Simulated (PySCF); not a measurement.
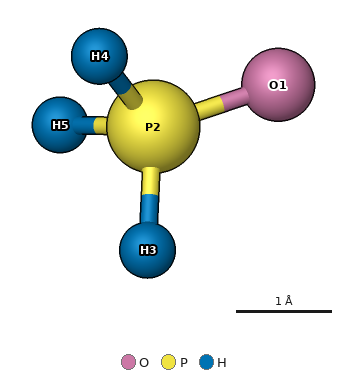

The starting structure (ball-and-stick view, seen at a tilt; atoms are numbered from 1 in the order of the input). Bond lengths as drawn: H–P 1.39 Å and O–P 1.45 Å.

Geometry relaxation, with input and output: PH3O

System: PH3O, SMILES O=[PH3].
Method: PBE0-D3(BJ)/def2-SVP geometry optimisation, gas phase (PySCF 2.14.0).

### Output
```
step   0  E = -417.97248644  max force = 0.040317
step   1  E = -417.97747447  max force = 0.005010
step   2  E = -417.97756837  max force = 0.000491
step   3  E = -417.97757482  max force = 0.000322
optimisation converged
```

### Trajectory as extended XYZ (Å, eV, eV/Å), 4 frames, from step=0 to step=3
```
5
Properties=species:S:1:pos:R:3:forces:R:3 step=0 energy=-11373.61067
O     1.1303   -0.8009    0.6175    2.0732  -1.4519   1.1463
P     0.0517   -0.0331    0.0197   -0.4352   0.3051  -0.2415
H    -0.8373    0.5376    0.9187   -0.8100   0.5345   0.3657
H     0.4510    1.0459   -0.7555   -0.0559   0.8275  -0.6120
H    -0.7785   -0.7439   -0.8347   -0.7720  -0.2151  -0.6586
5
Properties=species:S:1:pos:R:3:forces:R:3 step=1 energy=-11373.74641
O     1.1940   -0.8348    0.6526    0.0066   0.0128   0.0024
P     0.0843   -0.0556    0.0379   -0.2576   0.1765  -0.1424
H    -0.8748    0.5597    0.9113    0.1256  -0.0870  -0.0619
H     0.4237    1.0742   -0.7804    0.0024  -0.1342   0.0963
H    -0.8091   -0.7382   -0.8553    0.1229   0.0319   0.1056
5
Properties=species:S:1:pos:R:3:forces:R:3 step=2 energy=-11373.74896
O     1.1932   -0.8251    0.6517   -0.0107   0.0252  -0.0066
P     0.0794   -0.0517    0.0352   -0.0036  -0.0015  -0.0017
H    -0.8731    0.5552    0.9100    0.0076  -0.0097  -0.0064
H     0.4205    1.0707   -0.7800   -0.0038  -0.0122   0.0056
H    -0.8022   -0.7441   -0.8507    0.0106  -0.0018   0.0091
5
Properties=species:S:1:pos:R:3:forces:R:3 step=3 energy=-11373.74914
O     1.1973   -0.8158    0.6535    0.0026   0.0166   0.0013
P     0.0791   -0.0508    0.0350    0.0123  -0.0125   0.0068
H    -0.8756    0.5525    0.9084   -0.0077   0.0000   0.0018
H     0.4145    1.0703   -0.7828   -0.0037   0.0036  -0.0062
H    -0.7975   -0.7511   -0.8479   -0.0036  -0.0077  -0.0037
```

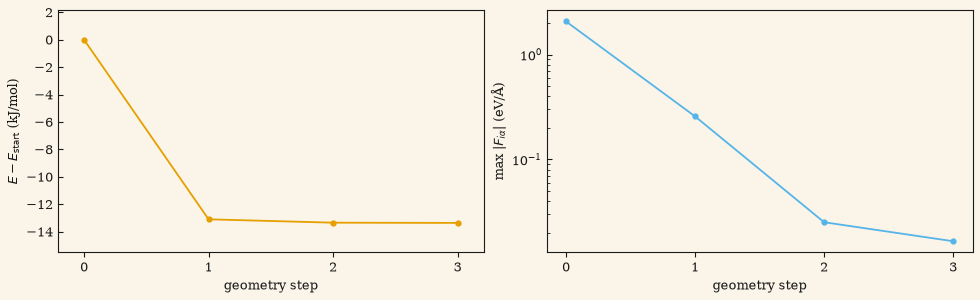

Progress of the relaxation, step by step (steps are counted from 0).

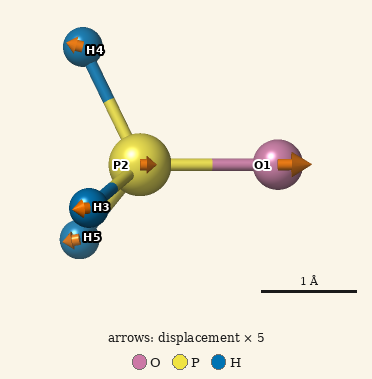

The starting structure with the displacements as orange arrows, magnified 5 times (ball-and-stick view, seen on its broad side). The two geometries are laid on each other by the best rigid fit. The atom that moves furthest after the best rigid fit is O1 (0.073 Å). Largest moves by element: O 0.073 Å, H 0.038 Å, P 0.036 Å. Distances before and after: P2–H3 1.387 → 1.428 Å, O1–P2 1.453 → 1.489 Å. Among the angles that change: H3–P2–H4 103.1° → 100.1°, O1–P2–H3 115.3° → 117.7°. The energy falls by 13.4 kJ/mol in 3 geometry steps. Largest force component: 2.1 eV/Å at the start, 0.017 eV/Å at the end. (Atoms are counted from 1 in the order of the input.)

The run was set up as follows.

### Input file
```
{"job": {"xc": "PBE0", "basis": "def2-SVP", "d3": "d3bj", "grid": 1, "kind": "geom"}, "charge": 0, "multiplicity": 1}
O      1.130295    -0.800868     0.617459
P      0.051718    -0.033104     0.019719
H     -0.837267     0.537641     0.918711
H      0.450998     1.045928    -0.755526
H     -0.778499    -0.743892    -0.834734
```

The first line tells a small driver script what to run in PySCF; the rest is the geometry in Å.

Launched with:
```bash
OMP_NUM_THREADS=1 python <driver script> task.json out
```

### Key numbers

```csv
quantity,value
outcome,converged
total energy,−417.977575 hartree
dipole moment,3.60 D
point group,C3v
hardware,"1 CPU thread, shared host"
wall time,1.8 s
peak memory,0.27 GiB
```

Hardware used: one thread of Arm Neoverse V2. The machine was shared with other jobs.
